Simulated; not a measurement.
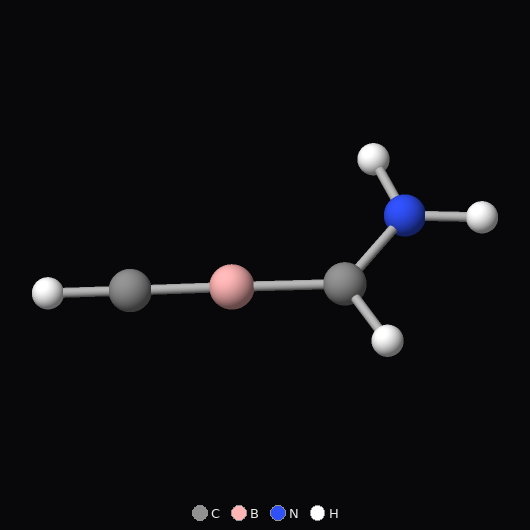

The geometry was computed by an optimisation with PBE0-D4/def2-TZVP. No frequency run is at hand to confirm it as a minimum. Level of theory: RKS PBE0-D4/def2-TZVPP.

Question: Give the LUMO energy (Kohn–Sham orbital) at this level.

Answer: −2.17 eV.

Question: Estimate the dispersion correction.

Answer: −9.8 kJ/mol.

Question: Give the HOMO energy (Kohn–Sham orbital) at this level.

Answer: −5.64 eV.

Time and hardware: a run of the PBE0-D4/def2-TZVPP calculation behind this (8 atoms in its input) needed 2.5 s on 2 threads of Intel Xeon Platinum 8259CL. The host was shared, and the program was a development build.
